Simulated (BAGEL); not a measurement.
# NEVPT2(10,10)/6-31G(d) (density fitting with cc-pvqz-jkfit, spherical functions) run of BNH2 (SMILES B[N])

Aim: the vertical ionisation energy of BNH2 at NEVPT2(10,10)/6-31G* (density fitting with cc-pvqz-jkfit, spherical functions), from 2 runs. 

The results are computed with BAGEL 1.2.2.

7 further runs of the same task are left out: 5 that didn't finish, 2 set aside as unsound or not needed.

## 1. The molecule

BNH2: 4 atoms, total charge 0, spin state triplet. SMILES: `B[N]`. The shape is that of a GFN2-xTB optimisation.

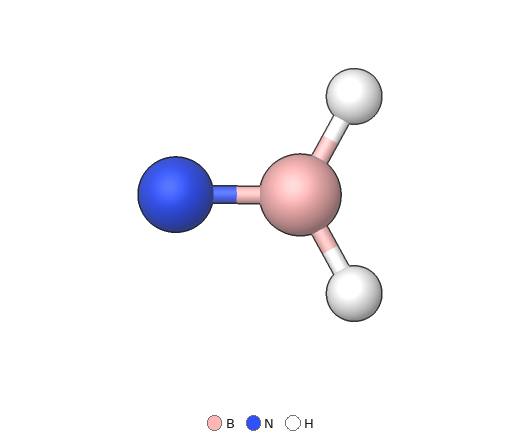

Viewed from a chosen angle; boron pink, nitrogen blue, hydrogen white.

## 2. A single-point energy at NEVPT2(10,10)/6-31G(d) (density fitting with cc-pvqz-jkfit, spherical functions)

The input, calc.json:

```json
{ "bagel": [

{
  "title": "molecule",
  "basis": "6-31gs.json",
  "df_basis": "cc-pvqz-jkfit",
  "angstrom": true,
  "geometry": [
    { "atom": "B", "xyz": [      -0.035750,       0.006580,      -0.023930 ] },
    { "atom": "N", "xyz": [       1.041780,      -0.191660,       0.697680 ] },
    { "atom": "H", "xyz": [      -1.056920,      -0.473990,       0.334600 ] },
    { "atom": "H", "xyz": [       0.050890,       0.659060,      -1.008340 ] }
  ]
},

{
  "title": "hf"
},

{
  "title": "casscf",
  "nstate": 1,
  "nact": 10,
  "nclosed": 2,
  "nspin": 2,
  "maxiter": 200,
  "natocc": true
},

{
  "title": "nevpt2",
  "nstate": 1,
  "nact": 10,
  "nclosed": 2,
  "nspin": 2,
  "maxiter": 200,
  "natocc": true,
  "ncore": 2
}

]}
```

The basis set 6-31G* is read from a file made from the Basis Set Exchange's data (not shown).

Command:

```bash
$ BAGEL_NUM_THREADS=1 BAGEL calc.json > calc.out
```

What it wrote:

```text
* using 1 threads per process

  ===============================================================
  ===============================================================

  *** Geometry ***

  { "atom" : "B", "xyz" : [     -0.067558,      0.012434,     -0.045221 ] },
  { "atom" : "N", "xyz" : [      1.968679,     -0.362185,      1.318424 ] },
  { "atom" : "H", "xyz" : [     -1.997289,     -0.895711,      0.632302 ] },
  { "atom" : "H", "xyz" : [      0.096168,      1.245443,     -1.905486 ] },

  Number of auxiliary basis functions:      314

  Since a DF basis is specified, we compute 2- and 3-index integrals:
    o Being stored without compression. Storage requirement is 0.003 GB

  Number of basis functions:       32
  Number of electrons      :       14

    * METHOD: MOLECULE                             0.06

  *** RHF ***

  === Nuclear Repulsion ===
    22.2894790044

      * DIIS with orbital gradients will be used.

  === RHF iteration (6-31gs.json) ===
      0        -79.95902085          0.05564440           0.00
      1        -80.06246190          0.03892565           0.00
      2        -80.17323299          0.00738446           0.00
      3        -80.18278846          0.00264070           0.00
      4        -80.18412080          0.00082857           0.00
      5        -80.18425006          0.00015685           0.00
      6        -80.18425414          0.00004664           0.00
      7        -80.18425461          0.00000671           0.00
      8        -80.18425462          0.00000146           0.00
      9        -80.18425462          0.00000031           0.00
     10        -80.18425462          0.00000006           0.00
     11        -80.18425462          0.00000001           0.01
    * SCF iteration converged.

    * Permanent dipole moment:
           (    0.419837,    -0.077242,     0.281155) a.u.

    * METHOD: HF                                   0.09

  ---------------------------
      CASSCF calculation
  ---------------------------

    * nstate   :      1
    * nclosed  :      2
    * nact     :     10
    * nvirt    :     20
  === CASSCF iteration (6-31gs.json) ===

    * Using the second-order algorithm

      0  0       -80.20278462     1.87e-02      0.85

      1  0       -80.23936121     3.27e-03      1.00

      2  0       -80.26011077     2.02e-03      1.05

      3  0       -80.26659185     8.68e-04      1.02

      4  0       -80.26756978     4.46e-04      1.09

[... 313 lines of this table left out ...]

    162  0       -80.26786935     1.01e-08      1.00

    163  0       -80.26786935     9.92e-09      1.00

    * Second-order optimization converged. *

     guess   0:   closed 1111......           open ....11....

  === FCI iteration ===

      0  0       -80.19666139     1.77e-03      0.04
      1  0       -80.26098879     5.89e-04      0.04
      2  0       -80.26720275     1.86e-04      0.04
      3  0       -80.26779384     5.50e-05      0.04
      4  0       -80.26785451     2.38e-05      0.04
      5  0       -80.26786726     1.03e-05      0.04
      6  0       -80.26786915     3.47e-06      0.04
      7  0       -80.26786933     1.12e-06      0.04
      8  0       -80.26786935     4.61e-07      0.04
      9  0       -80.26786935     1.99e-07      0.04
[... 6 lines of this table left out ...]
     16  0       -80.26786935     2.54e-09      0.04
     17  0       -80.26786935     8.48e-10      0.04
     18  0       -80.26786935     2.72e-10      0.04
     19  0       -80.26786935     1.05e-10      0.04
    ** throwing out 1 trial vectors **
     20  0 *     -80.26786935     4.93e-11      0.04

     * ci vector, state   0, <S^2> = 2.0000
       2222aa....     0.9798104234

    * METHOD: CASSCF                             162.19

    * freezing 2 orbitals

  === DF-NEVPT2 calculation ===

    * 3-index integral transformation done
    * assembly done

      NEVPT2 correlation energy:   -0.1108395796      0.05

          (+0)      0.0000000000
          (+0)'     0.0000000000
          (+1)      0.0000000000
          (+1)'     0.0000000000
          (+2)      0.0000000000
          (-1)      0.0000000000
          (-1)'    -0.0631695455
          (-2)     -0.0476700341

      NEVPT2 total energy:        -80.3787089327

    * METHOD: NEVPT2                             132.04

  ===============================================================
```

It took 4.9 min on 1 thread of Arm Neoverse V1, shared host; peak memory 4.2 GiB.

## 3. The doublet cation

Changes to calc.json since step 2:

```diff
@@ -16,3 +16,4 @@
 {
-  "title": "hf"
+  "title": "hf",
+  "charge": 2
 },
@@ -24,3 +25,4 @@
   "nclosed": 2,
-  "nspin": 2,
+  "charge": 1,
+  "nspin": 1,
   "maxiter": 200,
@@ -34,3 +36,4 @@
   "nclosed": 2,
-  "nspin": 2,
+  "charge": 1,
+  "nspin": 1,
   "maxiter": 200,
```

The basis set 6-31G* is read from a file made from the Basis Set Exchange's data (not shown).

Command:

```bash
$ BAGEL_NUM_THREADS=1 BAGEL calc.json > calc.out
```

What it wrote:

```text
* using 1 threads per process

  ===============================================================
  ===============================================================

  *** Geometry ***

  { "atom" : "B", "xyz" : [     -0.067558,      0.012434,     -0.045221 ] },
  { "atom" : "N", "xyz" : [      1.968679,     -0.362185,      1.318424 ] },
  { "atom" : "H", "xyz" : [     -1.997289,     -0.895711,      0.632302 ] },
  { "atom" : "H", "xyz" : [      0.096168,      1.245443,     -1.905486 ] },

  Number of auxiliary basis functions:      314

  Since a DF basis is specified, we compute 2- and 3-index integrals:
    o Being stored without compression. Storage requirement is 0.003 GB

  Number of basis functions:       32
  Number of electrons      :       14

    * METHOD: MOLECULE                             0.06

  *** RHF ***

  === Nuclear Repulsion ===
    22.2894790044

      * DIIS with orbital gradients will be used.

  === RHF iteration (6-31gs.json) ===
      0        -78.87004300          0.02734903           0.00
      1        -78.94370379          0.00714210           0.00
      2        -78.94812265          0.00307657           0.00
      3        -78.94898977          0.00065789           0.00
      4        -78.94907339          0.00025005           0.00
      5        -78.94908801          0.00004929           0.00
[... 5 lines of this table left out ...]
     11        -78.94908845          0.00000004           0.00
     12        -78.94908845          0.00000000           0.00
    * SCF iteration converged.

    * Permanent dipole moment:
           (    0.788413,    -0.145066,     0.528001) a.u.

    * METHOD: HF                                   0.08

  ---------------------------
      CASSCF calculation
  ---------------------------

    * nstate   :      1
    * nclosed  :      2
    * nact     :     10
    * nvirt    :     20
  === CASSCF iteration (6-31gs.json) ===

    * Using the second-order algorithm

      0  0       -79.83772700     2.54e-02      1.37

      1  0       -79.88149295     3.69e-03      1.46

      2  0       -79.90049964     1.57e-03      1.45

[... 39 lines of this table left out ...]

     23  0       -79.90490523     5.90e-09      1.33

    * Second-order optimization converged. *

     guess   0:   closed 1111......           open ....1.....

  === FCI iteration ===

      0  0       -79.78242352     1.94e-03      0.05
      1  0       -79.88043742     9.09e-04      0.05
      2  0       -79.90010447     3.99e-04      0.05
      3  0       -79.90391917     1.67e-04      0.05
      4  0       -79.90473151     7.87e-05      0.05
      5  0       -79.90487515     3.71e-05      0.05
[... 12 lines of this table left out ...]
     18  0       -79.90490523     6.01e-10      0.05
     19  0       -79.90490523     2.60e-10      0.05
    ** throwing out 1 trial vectors **
     20  0       -79.90490523     1.83e-10      0.05
    ** throwing out 1 trial vectors **
     21  0       -79.90490523     1.86e-10      0.05
    ** throwing out 1 trial vectors **
     22  0       -79.90490523     1.62e-10      0.05
    ** throwing out 1 trial vectors **
     23  0 *     -79.90490523     8.95e-11      0.05

     * ci vector, state   0, <S^2> = 0.7500
       2222a.....    -0.9483370789
       222.a2....    -0.1694521146
       222aba....    -0.0751886896
       22.2a2....    -0.0737990909
       2.22a2....    -0.0707270076
       222a.ba...    -0.0604860439
       222b.aa...    -0.0598578239

    * METHOD: CASSCF                              33.74

    * freezing 2 orbitals

  === DF-NEVPT2 calculation ===

    * 3-index integral transformation done
    * assembly done

      NEVPT2 correlation energy:   -0.0933670028      0.05

          (+0)      0.0000000000
          (+0)'     0.0000000000
          (+1)      0.0000000000
          (+1)'     0.0000000000
          (+2)      0.0000000000
          (-1)      0.0000000000
          (-1)'    -0.0598203638
          (-2)     -0.0335466390

      NEVPT2 total energy:        -79.9982722297

    * METHOD: NEVPT2                             143.60

  ===============================================================
```

Wall time 3 min (1 thread of Arm Neoverse V1, shared host); peak memory 4.6 GiB.

## 4. What came out

Level: NEVPT2(10,10)/6-31G* (density fitting with cc-pvqz-jkfit, spherical functions), 2 core orbitals frozen.

| quantity | value |
| --- | --- |
| triplet BNH2: total energy | -80.37871 Eh |
| doublet cation: total energy | -79.99827 Eh |
| vertical ionisation energy (to the doublet cation) | 10.352 eV |

What this shows: Removing an electron at fixed nuclei costs 10.35 eV (239 kcal/mol).
